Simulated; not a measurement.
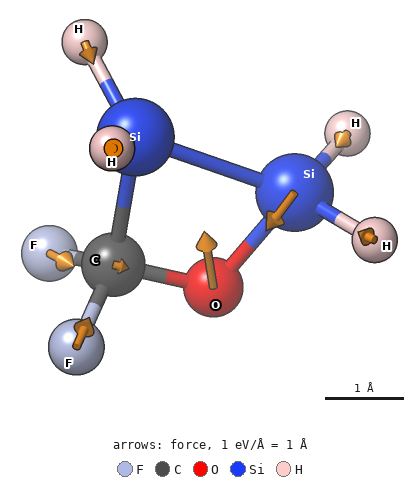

Starting geometry of CH4F2OSi2 with the computed forces as orange arrows. Style: ball-and-stick. Shown at a tilt.

The start comes from PBE-D4/def2-SVP.

Method: RKS PBE0-D4/def2-TZVP. Set-up: force threshold 0.005 eV/Å; at most 150 steps.

Is this structure relaxed? If not, where do the atoms go?

Answer. It isn't relaxed: the largest force vector, on the O atom, is 0.92 eV/Å. The final displacements follow the starting forces only in part (cosine between the two patterns 0.73). An H atom moves most after the best rigid fit: 0.038 Å. Largest moves by element: H 0.038 Å, F 0.036 Å, O 0.036 Å, C 0.025 Å, Si 0.017 Å. Near-neighbour distances that change, for instance: O–Si 1.738 → 1.695 Å, H–Si 1.501 → 1.483 Å, C–Si 1.980 → 1.963 Å, Si–Si 2.337 → 2.321 Å. Over 7 geometry steps the energy falls by 5.09 kJ/mol. The largest force component goes from 0.67 to 0.0041 eV/Å.

The PBE0-D4/def2-TZVP relaxation behind this (10 atoms in its input) took 40 s of wall time on 4 threads of Arm Neoverse V1. Command: `dft run in.yaml --threads 4 --pin off --events-out ev --progress --plain --max-ram 10444MiB`. The host was shared, and the program was a development build.
